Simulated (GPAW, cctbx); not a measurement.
# ZnO: does the functional change the density? PBE, LDA, RPBE and r²SCAN

ZnO in the hexagonal space group P6₃mc; a = 3.286 Å and c = 5.286 Å. The same cell was run with PBE, LDA, RPBE and r²SCAN in GPAW, and the bars show how far three structure factors of the conventional cell lie from those by PBE. The cell and the atoms were relaxed with PBE first. Core electrons are frozen as in free atoms, for r²SCAN as in those by PBE.

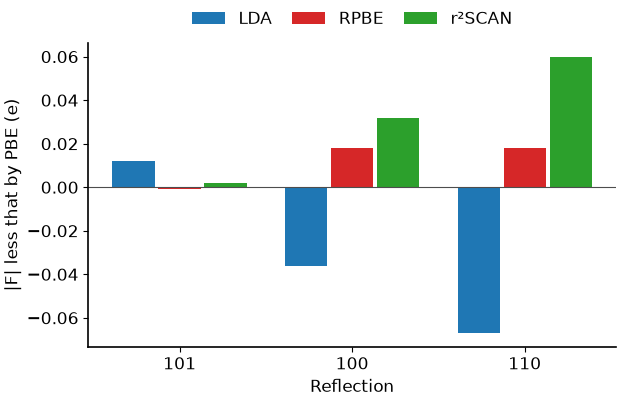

| functional | F(101) (e) | F(100) (e) | F(110) (e) |
| --- | --- | --- | --- |
| PBE | 35.169 | 31.422 | 49.110 |
| LDA | 35.181 | 31.386 | 49.043 |
| RPBE | 35.168 | 31.440 | 49.128 |
| r²SCAN | 35.171 | 31.454 | 49.170 |

The largest difference is −0.067 e, by LDA on 110. For comparison, bonding itself changes |F| of 110 by 0.186 e with PBE, so the functional matters on that scale.

Unless a measurement is named, the values are calculated.

What the underlying runs cost (ZnO), on shared hosts:

| program | run | level | atoms | k-mesh | cutoff | hardware | runs | wall time |
| --- | --- | --- | --- | --- | --- | --- | --- | --- |
| GPAW | SCF and density | PBE | 4 | 7×7×4 | 550 eV | 4 MPI ranks of Arm Neoverse V2 | 1 | 8.6 s |
| GPAW | SCF and density | LDA | 4 | 7×7×4 | 550 eV | 4 MPI ranks of Arm Neoverse V2 | 1 | 7.8 s |
| GPAW | SCF and density | RPBE | 4 | 7×7×4 | 550 eV | 4 MPI ranks of Arm Neoverse V2 | 1 | 8.7 s |
| cctbx | structure factors | – | – | – | – | 1 thread of Arm Neoverse V2 | 2 | 0.24 to 0.27 s each |
| GPAW | SCF and density | r2SCAN | 4 | 7×7×4 | 550 eV | 4 MPI ranks of Arm Neoverse V2 | 1 | 17 s |

Each time is that of one step. Some steps read the files of earlier runs, which need not all be listed here.
